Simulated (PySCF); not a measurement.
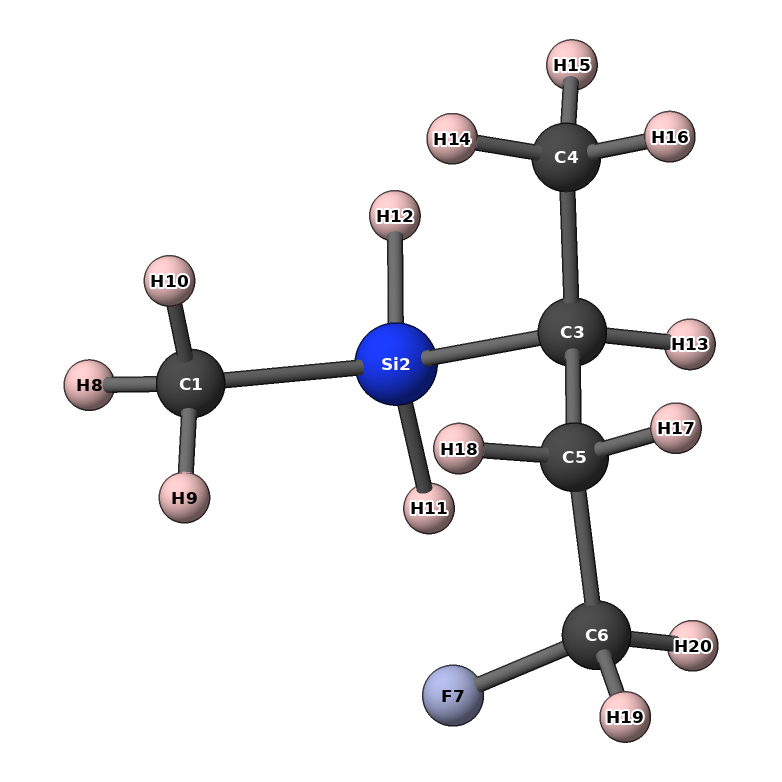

The questions are on isotropic NMR shieldings of the C atoms. Computed geometry: GFN2-xTB optimisation. No frequency run is at hand to confirm it as a minimum. Level of theory: GIAO PBE0/pcSseg-1 NMR shielding, non-relativistic, gas phase (PySCF 2.14.0).

Give the isotropic NMR shieldings of the C atoms atom by atom.

```tsv
atom	σ (ppm)
C1	198.6
C3	165.7
C4	165.6
C5	146.5
C6	98.8
```

The geometry is semi-empirical. Around Si such bond lengths and angles can be off by a tenth of an ångström or more and by several degrees, and values that hang on the shape move with them.

The PBE0/pcSseg-1 NMR shielding run behind this (20 atoms in its input) took 43 s on one thread of Arm Neoverse V1, with a peak memory of 0.86 GiB. The host was shared, so the time is rough.
